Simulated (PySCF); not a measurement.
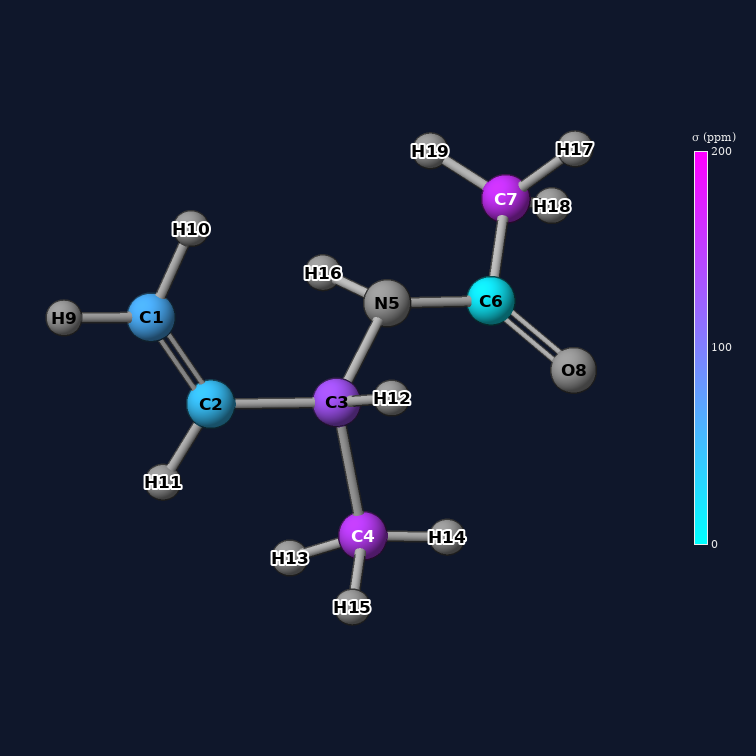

Atoms are coloured by their isotropic NMR shieldings (C only, the others grey). Geometry: a frame of a GFN2-xTB molecular-dynamics simulation, not a minimum. Properties computed with GIAO PBE0/pcSseg-1 NMR shielding, non-relativistic, gas phase (PySCF 2.14.0).

**Which C atom is the most shielded (lowest chemical shift)?**

C7 (160.1 ppm).

**Which C atom is the least shielded (highest chemical shift)?**

C6 (13.5 ppm).

**How wide is the range of C shifts?**

146.6 ppm.

Give the isotropic NMR shieldings of the C atoms atom by atom.

| atom | σ (ppm) |
| --- | --- |
| C1 | 60.8 |
| C2 | 45.5 |
| C3 | 132.6 |
| C4 | 151.2 |
| C6 | 13.5 |
| C7 | 160.1 |

The PBE0/pcSseg-1 NMR shielding run behind this (19 atoms in its input) took 49 s (wall time) on one thread (processor not recorded).
